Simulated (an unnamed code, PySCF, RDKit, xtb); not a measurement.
# CH2FNaOSi: from the formula to a structure, part 2 of 2

Only the formula CH2FNaOSi is given. Aim: find the structure of lowest free energy at 400 K, then its properties.

xtb, the unnamed code and PySCF; isolated molecules. Earlier steps stand in the parts before.

## Step 11: c075 at CCSD(T)/def2-SVP

The input, input.yaml:

```yaml
crystal:
  periodic: [false, false, false]
  atoms:
    - {symbol: C, position_ang: [0.479865, -1.471880, 0.637915]}
    - {symbol: F, position_ang: [0.259099, 0.557932, -1.361368]}
    - {symbol: Na, position_ang: [-1.275541, 2.216683, -1.169398]}
    - {symbol: O, position_ang: [-1.453623, 0.946255, 0.506633]}
    - {symbol: Si, position_ang: [-0.309610, -0.064481, 0.108940]}
    - {symbol: H, position_ang: [1.282283, -1.915123, 0.058300]}
    - {symbol: H, position_ang: [0.203897, -1.962245, 1.564559]}
basis:
  gaussian: {orbitals: def2-SVP}
correlation: {method: ccsd_t, frozen_orbitals: {F: 1, O: 1, H: 0, Na: 1, C: 1, Si: 5}}
```

Launch:

```
$ dft run input.yaml --threads 1 --pin off --max-ram 2610MiB --events-out events.jsonl --progress --plain --runs-dir runs
```

Log, cut to the lines that bear on the results:

```text
Warning: RAYON_NUM_THREADS=1 ignored (pool sized by the plan → 1); use --threads N
Functional definition: HF
  name "HF"
[...]
807 factors; integrals over basis functions are off by at most 1.0e-3 eV
[...]
mean field -18065.24419046 eV, -663.8854789370 hartree, gradient 1.7e-6 eV, S^2 0.000000; 0 other end points of the search recorded, 0 dependent functions left out
9 core orbitals not correlated: weight in the atoms' cores, before any rotation towards them, 1.000 or more for the frozen orbitals, at most 0.000 for the correlated occupied ones
reference -18065.24419046 eV, -663.8854789370 hartree; 16, 16 occupied and 60, 60 virtual orbitals, 807 factors
second order -16.52240085 eV of doubles, -0.00000000 eV of singles
cycle   1  -16.47879006 eV  change    4.4e-2 eV  update   1.1e-1
[...]
cycle   9  -17.01954565 eV  change   -4.0e-6 eV  update   3.9e-5
perturbative correction -0.45352485 eV, -0.0166667307 hartree
Total energy: -18082.71726095 eV, -664.5276024339 hartree
```

Wall time 5.7 s (1 thread of Intel Xeon Platinum 8488C (Sapphire Rapids), shared host).

## Step 12: The ranking

Energies in kcal/mol from c404b; G adds the thermal terms to the CCSD(T)/def2-SVP + MP2/def2-TZVPP - MP2/def2-SVP energy.

```tsv
label	SMILES	spin	B3LYP/6-31G*	HF/def2-SVP	MP2/def2-SVP	CCSD(T)/def2-SVP + MP2/def2-TZVPP - MP2/def2-SVP	G	share at equilibrium	T1
c404b	[F][Si]1[CH2][Na][O]1 ‡	singlet	0.0	0.0	0.0	0.0	0.0	66.4 %	0.015
c075	[CH2][Si]1[O][Na][F]1 ‡	singlet	1.5	-3.6	-1.8	1.5	0.5	33.6 %	0.014
c404a	[O][Si]1[CH2][Na][F]1 ‡	singlet	9.6	13.0	9.6	12.0	11.8	< 0.1 %	0.016
```

‡ marks the bonded skeleton alone, with all bonds drawn single: no Lewis structure was assigned that passes a check against the bond lengths.

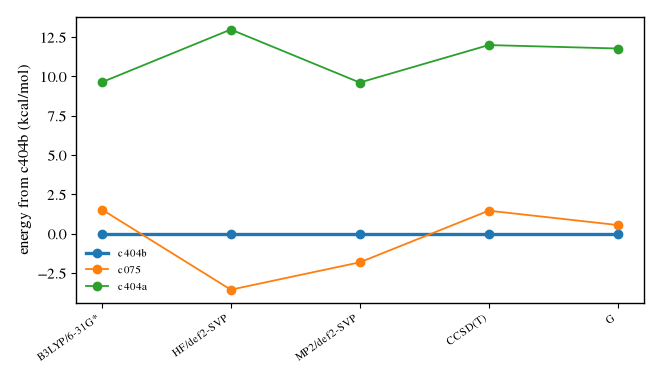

The finalists at each level, measured from c404b.

Lowest found: c404b, `[F][Si]1[CH2][Na][O]1` ‡, a singlet of point group C1. Bond lengths: Na3–O4 2.203 Å, C1–Si5 1.751 Å, F2–Si5 1.613 Å, O4–Si5 1.569 Å, C1–H6 1.093 Å, C1–H7 1.088 Å. Some angles: Na3–O4–Si5 88.6°, C1–Si5–F2 118.6°, C1–Si5–O4 120.4°, F2–Si5–O4 117.8°, Si5–C1–H6 116.2°, Si5–C1–H7 120.9°.

```xyz
7

C     0.8273    0.8590    1.4563
F    -0.7985   -1.0097    2.9532
Na   -1.2087    2.0247    0.2874
O    -1.8767    1.4044    2.2929
Si   -0.6054    0.4909    2.3930
H     1.2184    1.8750    1.5519
H     1.6114    0.1172    1.3211
```

‡ marks the bonded skeleton alone, with all bonds drawn single: no Lewis structure was assigned that passes a check against the bond lengths.

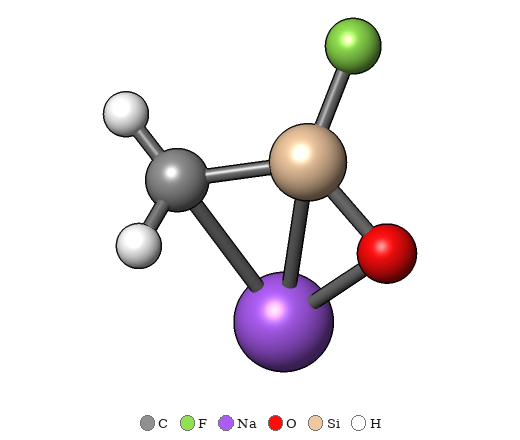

The lowest structure found, seen from a chosen angle (carbon grey, fluorine green, sodium purple, oxygen red, silicon light orange, hydrogen white).

## Step 13: Density, orbitals and dipole (PBE0/def2-TZVPD)

The input, input.yaml:

```yaml
crystal:
  periodic: [false, false, false]
  atoms:
    - {symbol: C, position_ang: [0.827332, 0.859018, 1.456329]}
    - {symbol: F, position_ang: [-0.798516, -1.009657, 2.953220]}
    - {symbol: Na, position_ang: [-1.208712, 2.024718, 0.287438]}
    - {symbol: O, position_ang: [-1.876685, 1.404392, 2.292945]}
    - {symbol: Si, position_ang: [-0.605436, 0.490888, 2.392965]}
    - {symbol: H, position_ang: [1.218446, 1.875020, 1.551858]}
    - {symbol: H, position_ang: [1.611414, 0.117162, 1.321050]}
basis:
  gaussian: {orbitals: def2-TZVPD}
hamiltonian: {xc: {name: PBE0}}
output: {forces: true, orbitals: {seedname: orbitals}}
```

Launch:

```
$ dft run input.yaml --threads 1 --pin off --max-ram 2610MiB --events-out events.jsonl --progress --plain --runs-dir runs
```

Log, cut to the lines that bear on the results:

```text
Warning: RAYON_NUM_THREADS=1 ignored (pool sized by the plan → 1); use --threads N
Functional definition: PBE0
  name "PBE0"
[...]
1283 factors; their error is unknown
[...]
mean field -18120.80629205 eV, -665.9273485093 hartree, gradient 2.3e-5 eV, S^2 0.000000; 0 other end points of the search recorded, 0 dependent functions left out
[...]
reference -18120.80634128 eV, -665.9273503185 hartree; 25, 25 occupied and 188, 188 virtual orbitals, 1283 factors
[...]
Atom 2 at    -1.208712     2.024718     0.287438 Å, force     0.018480     0.081494    -0.030942 eV/Å
Atom 3 at    -1.876685     1.404392     2.292945 Å, force     0.664943    -0.506635     0.127664 eV/Å
Atom 4 at    -0.605436     0.490888     2.392965 Å, force    -0.421515    -0.146595    -0.171392 eV/Å
Atom 5 at     1.218446     1.875020     1.551858 Å, force    -0.081780    -0.050401    -0.056846 eV/Å
Atom 6 at     1.611414     0.117162     1.321050 Å, force    -0.088193     0.049959     0.061214 eV/Å
Dipole moment:    -0.075347     0.740263    -1.113669 e Å
```

It took 9 s on 1 thread of Intel Xeon Platinum 8488C (Sapphire Rapids), shared host; peak memory 0.56 GiB.

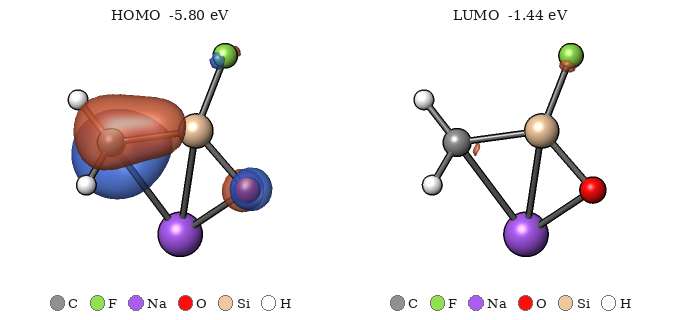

Frontier orbitals of this run, surfaces at ±0.2 Å^-3/2.

## Step 14: Frequencies after a tight-binding relaxation (GFN2-xTB)

The input, start.xyz:

```xyz
7
c404b
C      0.827332     0.859018     1.456329
F     -0.798516    -1.009657     2.953220
Na    -1.208712     2.024718     0.287438
O     -1.876685     1.404392     2.292945
Si    -0.605436     0.490888     2.392965
H      1.218446     1.875020     1.551858
H      1.611414     0.117162     1.321050
```

Launch:

```
$ xtb start.xyz --gfn 2 --ohess tight
```

Log, cut to the lines that bear on the results:

```text
[...]
         ::                     SUMMARY                     ::
         :::::::::::::::::::::::::::::::::::::::::::::::::::::
         :: total energy             -13.986498697387 Eh    ::
         :: gradient norm              0.000295494759 Eh/a0 ::
         :: HOMO-LUMO gap              1.261153415399 eV    ::
         ::.................................................::
         :: SCC energy               -14.092134348603 Eh    ::
         :: -> isotropic ES            0.115347679269 Eh    ::
         :: -> anisotropic ES          0.002747693469 Eh    ::
         :: -> anisotropic XC         -0.006185875727 Eh    ::
         :: -> dispersion             -0.003731870356 Eh    ::
         :: repulsion energy           0.105635651215 Eh    ::
         :: add. restraining           0.000000000000 Eh    ::
         :: total charge               0.000000000000 e     ::
         :::::::::::::::::::::::::::::::::::::::::::::::::::::
[...]
          | TOTAL ENERGY              -13.986498697371 Eh   |
          | TOTAL ENTHALPY            -13.947677770692 Eh   |
          | TOTAL FREE ENERGY         -13.986891713629 Eh   |
          | GRADIENT NORM               0.000295423707 Eh/α |
[...]
```

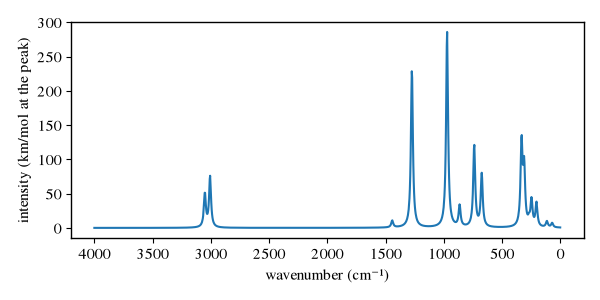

Harmonic infrared spectrum, unscaled, lines broadened by 10 cm⁻¹.

## Step 15: Electronic excitations (TD-CAM-B3LYP/def2-SVPD)

An in-house driver calls PySCF's response routines at TD-CAM-B3LYP/def2-SVPD; it has no typed input.

Log:

```text
coarse grid: 7752 points
cycle   1  E = -665.5919774699  dE =  4.248e-01  |g| = 1.008e+00  |ddm| = 3.185e+00
cycle   2  E = -665.2189555059  dE =  3.730e-01  |g| = 1.700e+00  |ddm| = 2.342e+00
cycle   3  E = -665.7926890091  dE = -5.737e-01  |g| = 2.232e-01  |ddm| = 1.471e+00
cycle   4  E = -665.8029885194  dE = -1.030e-02  |g| = 6.242e-02  |ddm| = 2.526e-01
cycle   5  E = -665.8038120621  dE = -8.235e-04  |g| = 7.493e-03  |ddm| = 6.960e-02
cycle   6  E = -665.8038231437  dE = -1.108e-05  |g| = 5.383e-03  |ddm| = 1.352e-02
cycle   7  E = -665.8038298206  dE = -6.677e-06  |g| = 6.838e-04  |ddm| = 5.813e-03
final grid: 68008 points
cycle   8  E = -665.8892930275  dE = -1.121e-05  |g| = 3.750e-03  |ddm| = 2.058e-02
cycle   9  E = -665.8892892739  dE =  3.754e-06  |g| = 5.753e-03  |ddm| = 7.962e-03
cycle  10  E = -665.8892961310  dE = -6.857e-06  |g| = 4.562e-04  |ddm| = 4.616e-03
cycle  11  E = -665.8892961671  dE = -3.614e-08  |g| = 2.225e-04  |ddm| = 5.782e-04
cycle  12  E = -665.8892961776  dE = -1.048e-08  |g| = 3.718e-05  |ddm| = 2.296e-04
cycle  13  E = -665.8892961779  dE = -3.456e-10  |g| = 1.933e-05  |ddm| = 6.471e-05
converged SCF energy = -665.8892961779

Static polarisability (au): isotropic 54.095, principal 43.946 54.369 63.971

Singlet excitations
state   eV       nm        f      main configurations
  1   3.5329    350.9   0.07782   H->L 0.87, H->L+1 0.10
  2   4.7032    263.6   0.01625   H->L+1 0.71, H->L 0.10, H->L+4 0.08
  3   5.1893    238.9   0.01122   H->L+2 0.90
  4   5.4591    227.1   0.03084   H-1->L 0.34, H->L+3 0.29, H->L+4 0.10
  5   5.5461    223.6   0.03408   H->L+3 0.52, H-1->L 0.32
  6   5.7993    213.8   0.12742   H->L+4 0.35, H->L+5 0.24, H-1->L 0.11
  7   6.2939    197.0   0.07001   H-2->L 0.80, H-2->L+1 0.09
  8   6.4782    191.4   0.00296   H->L+4 0.22, H->L+5 0.13, H->L+7 0.12

Triplet excitations (Tamm-Dancoff, eV): 3.1489 3.9345 4.8347
```

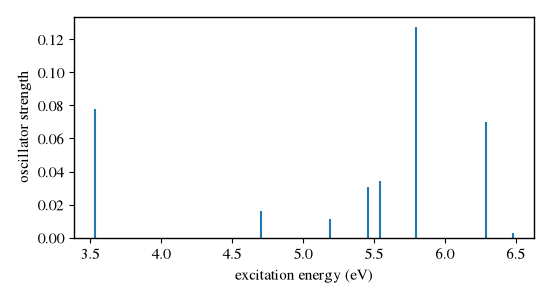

Vertical excitations as sticks.

The roots found:

```tsv
excited state	energy (eV)	strength
1	3.533	0.0778
2	4.703	0.0163
3	5.189	0.0112
4	5.459	0.0308
5	5.546	0.0341
6	5.799	0.1274
7	6.294	0.0700
8	6.478	0.0030
```

## Step 16: NMR shieldings (GIAO PBE0/pcSseg-1)

An in-house driver calls PySCF's response routines at GIAO PBE0/pcSseg-1; it has no typed input.

Log:

```text
coarse grid: 7752 points
cycle   1  E = -665.5017147192  dE =  4.764e-01  |g| = 1.075e+00  |ddm| = 2.489e+00
cycle   2  E = -664.7845781336  dE =  7.171e-01  |g| = 2.101e+00  |ddm| = 2.316e+00
cycle   3  E = -665.6910697050  dE = -9.065e-01  |g| = 4.094e-01  |ddm| = 1.848e+00
cycle   4  E = -665.7278364943  dE = -3.677e-02  |g| = 9.295e-02  |ddm| = 3.703e-01
cycle   5  E = -665.7297119144  dE = -1.875e-03  |g| = 2.600e-02  |ddm| = 8.629e-02
cycle   6  E = -665.7298300358  dE = -1.181e-04  |g| = 1.059e-02  |ddm| = 2.752e-02
cycle   7  E = -665.7298557988  dE = -2.576e-05  |g| = 2.397e-03  |ddm| = 9.019e-03
cycle   8  E = -665.7298570558  dE = -1.257e-06  |g| = 1.939e-04  |ddm| = 2.349e-03
final grid: 68008 points
cycle   9  E = -665.7758001114  dE = -1.509e-06  |g| = 1.082e-02  |ddm| = 1.300e-02
cycle  10  E = -665.7757237988  dE =  7.631e-05  |g| = 2.199e-02  |ddm| = 2.149e-02
cycle  11  E = -665.7758228484  dE = -9.905e-05  |g| = 1.201e-03  |ddm| = 1.530e-02
cycle  12  E = -665.7758230497  dE = -2.013e-07  |g| = 3.002e-04  |ddm| = 7.725e-04
cycle  13  E = -665.7758230741  dE = -2.436e-08  |g| = 9.296e-05  |ddm| = 3.315e-04
cycle  14  E = -665.7758230760  dE = -1.872e-09  |g| = 2.531e-05  |ddm| = 7.503e-05
cycle  15  E = -665.7758230761  dE = -1.019e-10  |g| = 1.031e-05  |ddm| = 1.857e-05
converged SCF energy = -665.7758230761

GIAO shielding tensors (ppm)
atom      isotropic    diamagn.    paramagn.     s11        s22        s33       span
  0 C      195.658     255.919     -60.262    174.740    187.649    224.584     49.844
  1 F      284.441     471.368    -186.927    209.979    264.842    378.503    168.524
  2 Na     563.107     630.784     -67.677    544.729    569.025    575.566     30.836
  3 O      167.710     397.899    -230.189     44.568    160.074    298.488    253.920
  4 Si     287.943     880.273    -592.329    121.613    263.112    479.105    357.492
  5 H       31.442      30.487       0.956     27.800     29.433     37.094      9.294
  6 H       31.714      31.693       0.021     26.166     28.286     40.690     14.524
```

Isotropic shieldings (absolute, not shifts):

```tsv
atoms	shielding (ppm)
C1	195.7
F2	284.4
Na3	563.1
O4	167.7
Si5	287.9
H6	31.44
H7	31.71
```

## Step 17: The cation at the same geometry (PBE0/def2-TZVPD)

input.yaml: that of step 13 with these lines changed.

```diff
@@ -11,4 +11,9 @@
 basis:
-  gaussian: {orbitals: def2-TZVPD}
-hamiltonian: {xc: {name: PBE0}}
-output: {forces: true, orbitals: {seedname: orbitals}}
+  gaussian:
+    orbitals: def2-TZVPD
+total_charge: 1
+magnetization:
+  spin_polarized: true
+  initial_magnetization: 1
+hamiltonian:
+  xc: {name: PBE0}
```

Launch:

```
$ dft run input.yaml --threads 1 --pin off --max-ram 2610MiB --events-out events.jsonl --progress --plain --runs-dir runs
```

Log, cut to the lines that bear on the results:

```text
Warning: RAYON_NUM_THREADS=1 ignored (pool sized by the plan → 1); use --threads N
[... 2 set-up lines as earlier in the session ...]
[...]
1283 factors; their error is unknown
[...]
mean field -18112.98733439 eV, -665.6400071150 hartree, gradient 5.9e-5 eV, S^2 0.758133; 0 other end points of the search recorded, 0 dependent functions left out
reference -18112.98737357 eV, -665.6400085549 hartree; 25, 24 occupied and 188, 189 virtual orbitals, 1283 factors
Total energy: -18112.98737357 eV, -665.6400085549 hartree
```

It took 13 s on 1 thread of Intel Xeon Platinum 8488C (Sapphire Rapids), shared host; peak memory 0.66 GiB.

Difference from the parent: 7.82 eV.

## Step 18: The anion at the same geometry (PBE0/def2-TZVPD)

input.yaml: that of step 17 with these lines changed.

```diff
@@ -11,9 +11,6 @@
 basis:
-  gaussian:
-    orbitals: def2-TZVPD
-total_charge: 1
-magnetization:
-  spin_polarized: true
-  initial_magnetization: 1
-hamiltonian:
-  xc: {name: PBE0}
+  gaussian: {orbitals: def2-TZVPD}
+total_charge: -1
+magnetization: {spin_polarized: true, initial_magnetization: 1}
+hamiltonian: {xc: {name: PBE0}}
+scf: {lower_state_search: "off"}
```

Launch:

```
$ dft run input.yaml --threads 1 --pin off --max-ram 2610MiB --events-out events.jsonl --progress --plain --runs-dir runs
```

Log, cut to the lines that bear on the results:

```text
Warning: RAYON_NUM_THREADS=1 ignored (pool sized by the plan → 1); use --threads N
[... 2 set-up lines as earlier in the session ...]
[...]
1283 factors; their error is unknown
[...]
mean field -18121.36006114 eV, -665.9476991477 hartree, gradient 3.2e-6 eV, S^2 0.751422; 0 other end points of the search recorded, 0 dependent functions left out
reference -18121.36015095 eV, -665.9477024482 hartree; 26, 25 occupied and 187, 188 virtual orbitals, 1283 factors
Total energy: -18121.36015095 eV, -665.9477024482 hartree
Checks for a lower state left out: stability, starts, cluster_reference, orbital_swaps, neighbouring_geometries, increment
```

It took 9.6 s on 1 thread of Intel Xeon Platinum 8488C (Sapphire Rapids), shared host; peak memory 0.59 GiB.

Parent less the species with the added electron: 0.55 eV.

## Step 19: The triplet at the same geometry (PBE0/def2-TZVPD)

input.yaml: that of step 18 with these lines changed.

```diff
@@ -11,6 +11,8 @@
 basis:
-  gaussian: {orbitals: def2-TZVPD}
-total_charge: -1
-magnetization: {spin_polarized: true, initial_magnetization: 1}
-hamiltonian: {xc: {name: PBE0}}
-scf: {lower_state_search: "off"}
+  gaussian:
+    orbitals: def2-TZVPD
+magnetization:
+  spin_polarized: true
+  initial_magnetization: 2
+hamiltonian:
+  xc: pbe0
```

Launch:

```
$ dft run input.yaml --threads 1 --pin off --max-ram 2610MiB --events-out events.jsonl --progress --plain --runs-dir runs
```

Log, cut to the lines that bear on the results:

```text
Warning: RAYON_NUM_THREADS=1 ignored (pool sized by the plan → 1); use --threads N
[... 2 set-up lines as earlier in the session ...]
[...]
1283 factors; their error is unknown
[...]
mean field -18117.87693058 eV, -665.8196964609 hartree, gradient 1.1e-5 eV, S^2 2.006108; 2 other end points of the search recorded, 0 dependent functions left out
reference -18117.87699017 eV, -665.8196986505 hartree; 26, 24 occupied and 187, 189 virtual orbitals, 1283 factors
Total energy: -18117.87699017 eV, -665.8196986505 hartree
```

Wall time 16 s (1 thread of Intel Xeon Platinum 8488C (Sapphire Rapids), shared host); peak memory 0.67 GiB.

It lies 2.93 eV above the singlet.

## Step 20: Stability of the closed-shell solution (PBE0/def2-SVP)

The input, mol.xyz:

```xyz
7

C      0.827332     0.859018     1.456329
F     -0.798516    -1.009657     2.953220
Na    -1.208712     2.024718     0.287438
O     -1.876685     1.404392     2.292945
Si    -0.605436     0.490888     2.392965
H      1.218446     1.875020     1.551858
H      1.611414     0.117162     1.321050
```

The input, job.py:

```python
# CH2FNaOSi
from pyscf import gto, dft

system = gto.M(
    atom='mol.xyz',
    max_memory=1860,
    basis='def2-svp',
    spin=0,
    verbose=3,
)

mf = dft.RKS(system)
mf.xc = 'pbe0'
mf = mf.density_fit(auxbasis='def2-universal-jkfit')
mf.max_cycle = 100
mf.grids.level = 3
mf.kernel()
if not mf.converged:
    mf = mf.newton().run(mf.mo_coeff, mf.mo_occ)

energy = mf.e_tot
print(f'total energy: {energy:.8f} hartree')
mo_i, mo_e, stable_i, stable_e = mf.stability(internal=True, external=True, return_status=True)
print('stable: internal', stable_i, 'external', stable_e)
```

Launch:

```
$ OMP_NUM_THREADS=1 python job.py
```

Log:

```text
converged SCF energy = -665.487146357929
total energy: -665.48714636 hartree
<class 'pyscf.df.df_jk.DFRKS'> wavefunction is stable in the internal stability analysis
<class 'pyscf.df.df_jk.DFRKS'> wavefunction is stable in the real -> complex stability analysis
<class 'pyscf.df.df_jk.DFRKS'> wavefunction is stable in the RHF/RKS -> UHF/UKS stability analysis
stable: internal True external True
```

## Step 21: Results

This closing draws on all 2 parts.

```
                                               quantity                                                                     value
                                 lowest structure found                                      [F][Si]1[CH2][Na][O]1 ‡, singlet, C1
                                          next finalist                [CH2][Si]1[O][Na][F]1 ‡, singlet, 0.5 kcal/mol higher in G
              share at equilibrium, among the finalists                                                                    66.4 %
                                                 funnel  57 starts, 41 minima at GFN2-xTB, 13 screening runs, 4 relaxed, 3 ranked
harmonic wavenumbers, lowest and highest (B3LYP/6-31G*)                                                         116 and 3206 cm⁻¹
                    rotational constants, same geometry                                              0.211, 0.08526, 0.06692 cm⁻¹
                        dipole moment (PBE0/def2-TZVPD)                                                                    6.43 D
                          HOMO energy (PBE0/def2-TZVPD)                                                                  -5.80 eV
                          LUMO energy (PBE0/def2-TZVPD)                                                                  -1.44 eV
                        HOMO–LUMO gap (PBE0/def2-TZVPD)                                                                   4.36 eV
             lowest excitation (TD-CAM-B3LYP/def2-SVPD)                                                       3.53 eV (f = 0.078)
           strongest of the states computed, same level                                                       5.80 eV (f = 0.127)
    lowest triplet excitation, same level, Tamm-Dancoff                                                                   3.15 eV
                             vertical ionisation energy                                                                   7.82 eV
                             vertical electron affinity                                                                   0.55 eV
                          vertical triplet less singlet                                                                  +2.93 eV
```

The lowest structure found is `[F][Si]1[CH2][Na][O]1` ‡. The next finalist is drawn with the same bonds, or is the same ion pair with the metal elsewhere. At 0.5 kcal/mol the two aren't resolved. B3LYP/6-31G* already puts its bonding pattern lowest among the structures in one piece; HF/def2-SVP and MP2/def2-SVP favour the singlet [CH2][Si]1[O][Na][F]1 ‡. Lowest found is not proven lowest: the search is finite, and each finalist counts with one conformer. Patterns outside the rules of the enumeration were met only by chance. Bonds to the alkali or alkaline-earth atom are largely ionic, and its place along soft bends is ill-defined.

‡ marks the bonded skeleton alone, with all bonds drawn single: no Lewis structure was assigned that passes a check against the bond lengths.
